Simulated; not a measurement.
**CH6AlF2NO: density, localisation and related maps**

Input file:

```
crystal:
  periodic: [false, false, false]
  atoms:
    - { symbol: Al, position_ang: [-0.140837, 1.976265, 1.165545] }
    - { symbol: "N", position_ang: [0.397777, -1.000139, 0.138364] }
    - { symbol: C, position_ang: [-0.454664, -1.724244, -0.804381] }
    - { symbol: F, position_ang: [-1.777051, 2.329414, 0.886219] }
    - { symbol: F, position_ang: [0.460375, 1.888852, 2.745095] }
    - { symbol: H, position_ang: [0.993811, -0.313527, -0.340855] }
    - { symbol: O, position_ang: [1.036639, 1.95805, -0.226508] }
    - { symbol: H, position_ang: [1.017732, -1.638507, 0.6528] }
    - { symbol: H, position_ang: [-1.134049, -2.404032, -0.25108] }
    - { symbol: H, position_ang: [-1.096518, -1.002231, -1.347789] }
    - { symbol: H, position_ang: [0.088968, -2.333631, -1.566084] }
    - { symbol: H, position_ang: [0.607815, 2.263729, -1.051326] }
basis:
  gaussian: { orbitals: cc-pVDZ }
hamiltonian:
  xc: pbe
relax:
  f_tol: 0.03
  max_steps: 50
output:
  orbitals: {}
```

Command:

```sh
dft run input.yaml --threads 2 --pin off --max-ram 3072MiB --backend cpu --events-out ev --progress --plain --runs-dir out
```

The fields are those of the relaxed geometry.

Method: RKS PBE/cc-pVDZ.

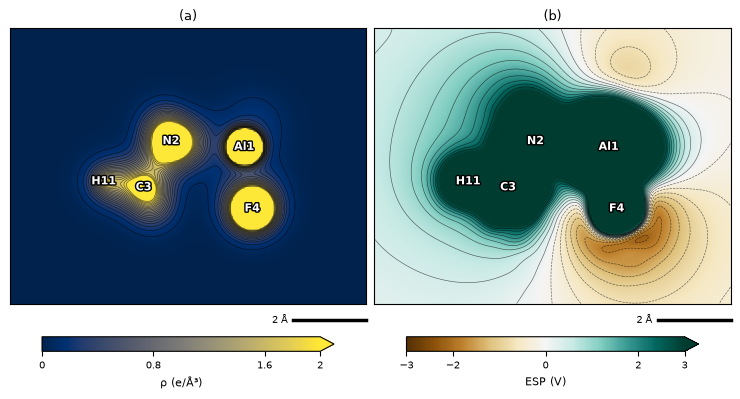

Figure 1. (a) electron density; (b) molecular electrostatic potential on the plane of atoms N2, Al1 and F4.

Q: Read the bonding off the picture.

A: The plane passes through Al, N, C, F and H nuclei. C–N (1.49 Å): ρ is about 1.8 e/Å³ halfway. Al–F (1.72 Å): the density is about 0.65 e/Å³ at the midpoint. Al–N (2.03 Å): ρ is about 0.49 e/Å³ halfway. C–H (1.11 Å): ρ at the midpoint is about 1.9 e/Å³. In this plane, outside the dense part of the molecule, the potential is most negative (−2.2 V) near F4.

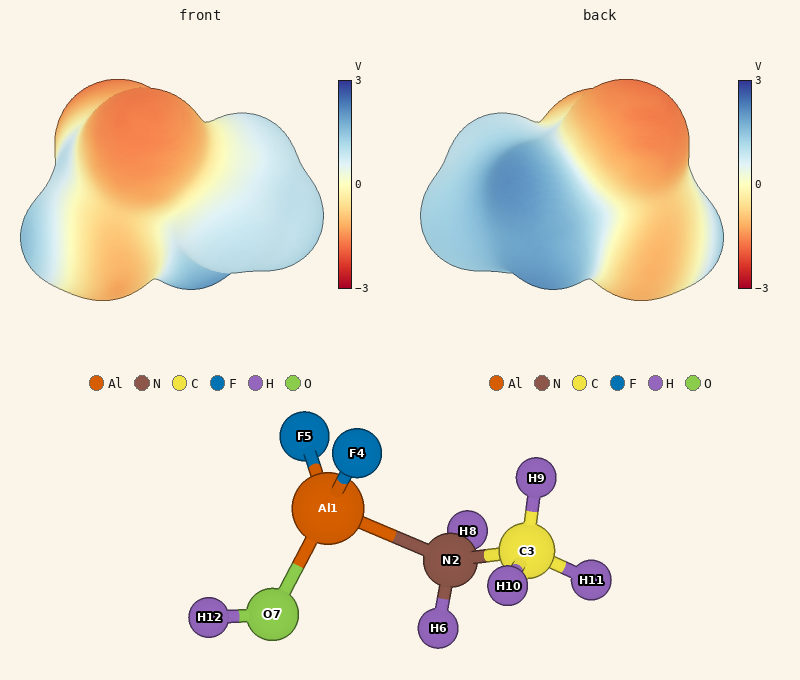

Figure 2. The molecular electrostatic potential painted on the density surface at 0.001 e/bohr³, seen from the front and from behind; the colour scale runs from red (negative) to blue (positive). The bare structure is drawn below in the same view.

Q: Describe the electrostatic potential map.

A: The most negative region (about −1.7 V) lies over F4 and F5, the most positive (about +2.1 V) over H6 and H8.

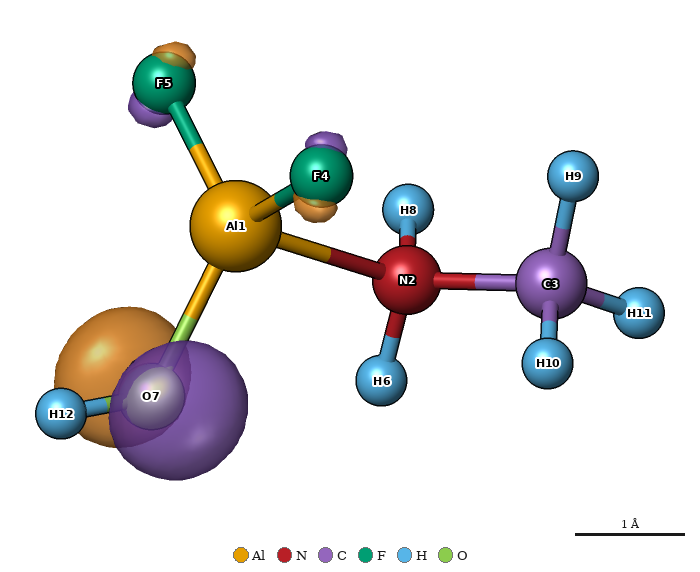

Figure 3. The HOMO at ±0.3 Å⁻³ᐟ² (orange and purple are the two phases), seen at a tilt.

Q: Where does this orbital lie, and at what energy?

A: Its weight (Hirshfeld) is mainly on O7 (about 80 %); largely a lone pair of O7. Its energy is −6.32 eV.

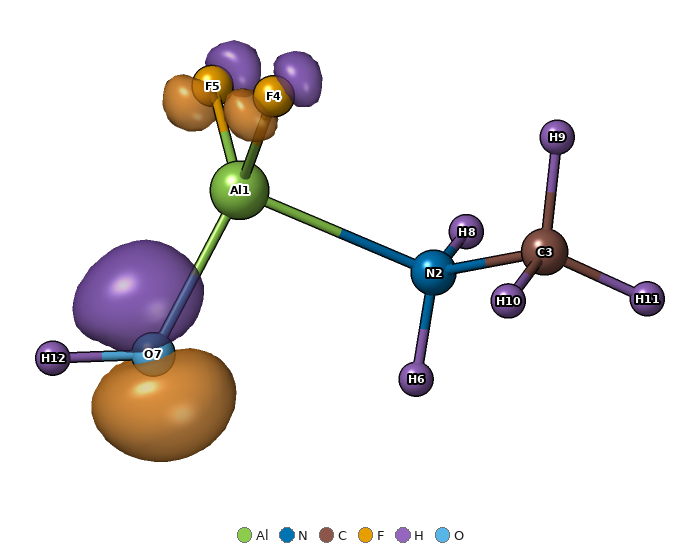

Figure 4. The HOMO−1 at ±0.3 Å⁻³ᐟ² (orange and purple are the two phases), seen at a tilt.

Q: Where does this orbital lie, and at what energy?

A: It lies mainly on O7 (about 70 %), F5 (about 10 %) and F4 (about 5 %); largely a lone pair of O7. Its energy is −7.08 eV.

The PBE/cc-pVDZ relaxation behind this (12 atoms in its input) took 62 s of wall time on 2 threads of Intel Xeon Platinum 8488C (Sapphire Rapids), with a peak memory of 0.2 GiB. The host was shared, and the program was a development build.
